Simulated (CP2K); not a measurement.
# Core excitations of tetrahydrofuran at the O K edge

The O K edge of one free molecule of tetrahydrofuran (C₄H₈O), computed by linear-response time-dependent DFT in CP2K (PBE with 45 % exact exchange, aug-cc-pVDZ basis) at a relaxed geometry; the core level is corrected by the GW2X method. Each line is drawn as a Gaussian of 0.6 eV full width. The dashed line marks the ionisation threshold.

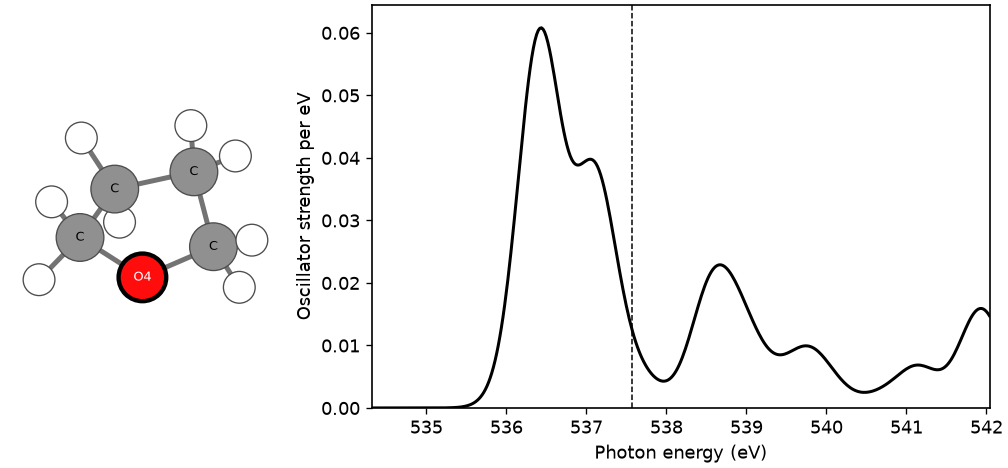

The first maximum lies at 536.4 eV, 1.1 eV below the threshold at 537.6 eV. Measured lines are widened by vibrations, which aren't included, and lines and thresholds may lie up to about 3 eV away. Above the threshold the continuum is cut into single lines by the finite basis, so their positions mean little.

Run time: 36 s on 4 threads of Intel Xeon Platinum 8259CL at 2.50GHz (Skylake/Cascade Lake), shared host (CP2K, core-level spectrum, PBEh(45%), all-electron, C4H8O, 13 atoms, basis aug-cc-pVDZ).
